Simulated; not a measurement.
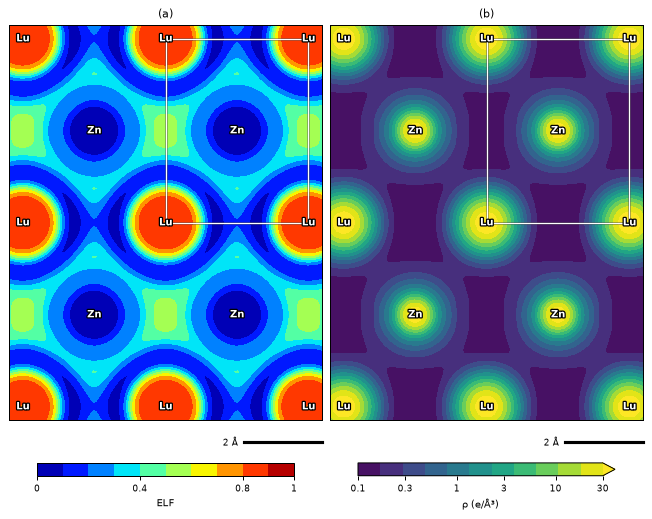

*LuZn. (a) electron localisation function; (b) valence charge density (pseudo) on the (011) plane of the conventional cell.*

Space group P4/mmm; a generated structure, not necessarily the stable one; built by placing these elements on a known structure type; computed pressure about 6 GPa in this cell; computed without spin polarisation.

The calculation used DFT PBE, scalar-relativistic, plane waves, PAW.

Question: Interpret the plot.

Answer: The section cuts through Lu and Zn sites. Lu–Zn (2.97 Å): ρ at the midpoint is about 0.18 e/Å³; the ELF is about 0.20 at the midpoint: no shared electron pair shows on this line. Between the atoms the lowest density in this plane is 0.1 e/Å³. The features right at Lu lie inside the PAW spheres, where the map follows smoothed inner orbitals and isn't to be read closely.

The PBE single point behind this (2 atoms in its input) took 3.8 s (wall time) on 2 threads of AMD EPYC 9R45 (Zen 5), with a peak memory of 0.56 GiB. The host was shared, so the time is rough. The program was a development build.
